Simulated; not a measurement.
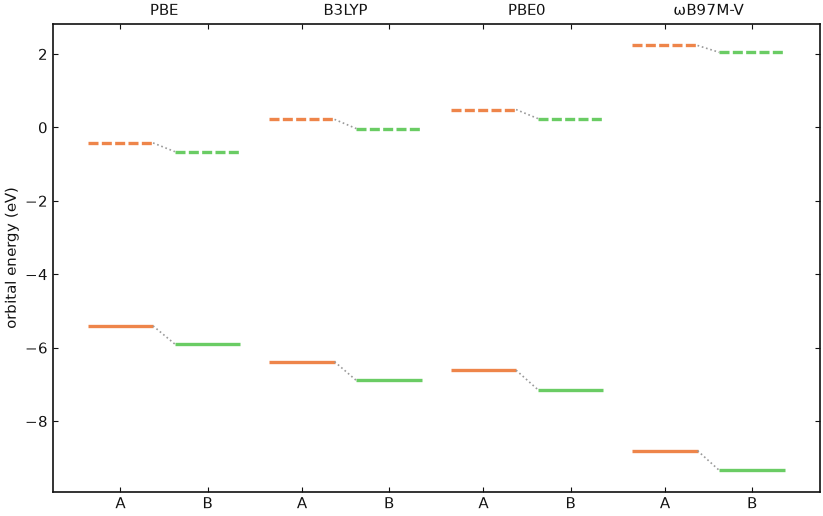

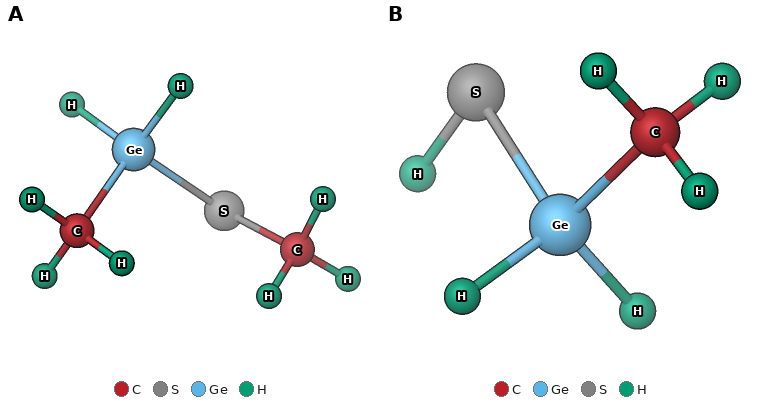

One change: A, C₂H₈GeS (SMILES C[S][GeH2][CH3]), becomes B, CH₆GeS (SMILES [CH3][GeH2][SH]). CH₃ on S is replaced by H. HOMO (solid) and LUMO (dashed) computed in def2-TZVPP at PBE0-D4/def2-TZVP geometries, both minima by their frequencies, gas phase. Empty levels above zero depend strongly on the basis.

### What does the change do to HOMO and LUMO?

PBE: the HOMO falls by 0.50 eV, the LUMO falls by 0.24 eV, and the separation goes from 4.98 to 5.24 eV. B3LYP: the HOMO falls by 0.51 eV, the LUMO falls by 0.25 eV, and the separation goes from 6.60 to 6.86 eV. PBE0: the HOMO falls by 0.53 eV, the LUMO falls by 0.25 eV, and the separation goes from 7.10 to 7.38 eV. ωB97M-V: the HOMO falls by 0.54 eV, the LUMO falls by 0.19 eV, and the separation goes from 11.04 to 11.39 eV.

### Do the functionals agree on the effect?

They agree on the direction for both levels; the HOMO shift lies between −0.54 and −0.50 eV and the LUMO shift between −0.25 and −0.19 eV, while the separations themselves differ by up to 6.1 eV between functionals.

Caveats: one conformer of each flexible molecule.
